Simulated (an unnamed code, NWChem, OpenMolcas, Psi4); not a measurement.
A small benchmark: atomisation enthalpy at 298 K

8 molecules holding an element past argon; the atomisation enthalpy at 298 K in kJ/mol, computed less measured. Shapes, held fixed at every level: PBE0-D4/def2-TZVP. Thermal terms are harmonic and unscaled (PBE0-D4/def2-TZVP); the spin-orbit lowering of the free atoms is taken from their spectra. Programs: unnamed code, NWChem 7.3.0, OpenMolcas 26.06, Psi4 1.11. A level may come from different programs for different species; with the same settings they agree closely. Measured values: Active Thermochemical Tables, CRC Handbook of Chemistry and Physics, NIST-JANAF tables.

Levels: A = HF/STO-3G; B = PBE-D4/def2-TZVPP; C = PBE0-D4/def2-TZVPP; D = CAM-B3LYP/cc-pVDZ.

```json
{"molecule": "AsF3 (arsenic trifluoride)", "from tabulated heats": "1326", "A": "-903", "B": "+91", "C": "-10", "D": "-47"}
{"molecule": "BBr2F (dibromofluoroborane)", "from tabulated heats": "1388", "A": "-166", "B": "+55", "C": "+12", "D": "-36"}
{"molecule": "BBrCl2 (bromodichloroborane)", "from tabulated heats": "1262", "A": "-115", "B": "+63", "C": "+33", "D": "-49"}
{"molecule": "CBr2ClF (dibromochlorofluoromethane)", "from tabulated heats": "1329", "A": "-486", "B": "+100", "C": "+18", "D": "-79"}
{"molecule": "CBr2F2 (dibromodifluoromethane)", "from tabulated heats": "1484", "A": "-565", "B": "+112", "C": "+18", "D": "-44"}
{"molecule": "CBrCl2F (SMILES FC(Cl)(Cl)Br)", "from tabulated heats": "1391", "A": "-541", "B": "+102", "C": "+21", "D": "-77"}
{"molecule": "CBrClF2 (SMILES FC(F)(Cl)Br)", "from tabulated heats": "1551", "A": "-622", "B": "+111", "C": "+19", "D": "-45"}
{"molecule": "CH2BrF (bromofluoromethane)", "from tabulated heats": "1556", "A": "-306", "B": "+54", "C": "+5", "D": "-36"}
```

Task: Sum up the errors.

Result: 
```json
{"level": "HF/STO-3G", "kind": "Hartree–Fock", "mean error": "-463.0", "mean absolute error": "463.0", "worst case": "AsF3"}
{"level": "PBE-D4/def2-TZVPP", "kind": "GGA", "mean error": "+86.0", "mean absolute error": "86.0", "worst case": "CBr2F2"}
{"level": "PBE0-D4/def2-TZVPP", "kind": "global hybrid", "mean error": "+14.5", "mean absolute error": "17.0", "worst case": "BBrCl2"}
{"level": "CAM-B3LYP/cc-pVDZ", "kind": "range-separated hybrid", "mean error": "-51.6", "mean absolute error": "51.6", "worst case": "CBr2ClF"}
```

On this set PBE0-D4/def2-TZVPP has the smallest mean absolute error and HF/STO-3G the largest. HF/STO-3G is too low in 8 of 8; PBE-D4/def2-TZVPP is too high in 8 of 8; PBE0-D4/def2-TZVPP is too high in 7 of 8; CAM-B3LYP/cc-pVDZ is too low in 8 of 8. The molecules' own spin-orbit binding is left out, so errors for heavy halides read too negative. The tabulated values of AsF3, BBr2F, BBrCl2 are in doubt (older tables, estimates, or at odds with other calculations) and kept here. Over the 5 molecules whose values aren't doubted the mean absolute errors are A 504.0; B 95.8; C 16.2; D 56.2. Hartree–Fock lacks correlation and underbinds. Rows in very small basis sets show the basis more than the method. Relativity is left out for As, Br. The set is small.

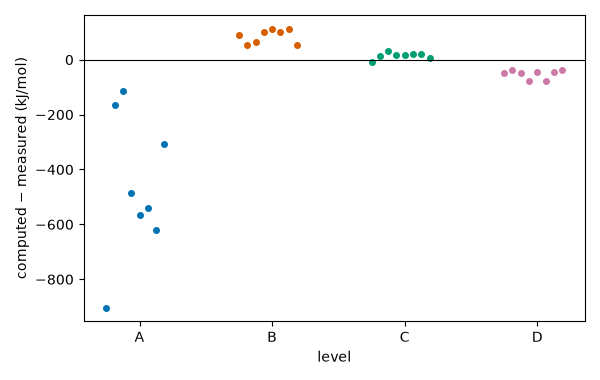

Errors of each level, one point a molecule.

Timing: PBE-D4/def2-TZVPP single point in the unnamed code (8 runs, 4 to 5 atoms), 0.65 to 4.1 s each on 2 to 4 threads; PBE0-D4/def2-TZVPP single point in the unnamed code (8 runs, 4 to 5 atoms), 0.85 to 3.2 s each on 2 to 4 threads; PBE0-D4/def2-TZVP vibrational analysis in the unnamed code (8 runs, 4 to 5 atoms), 14 to 84 s each on 2 to 4 threads. Some hosts were shared, so the times are rough. The unnamed code was a development build.
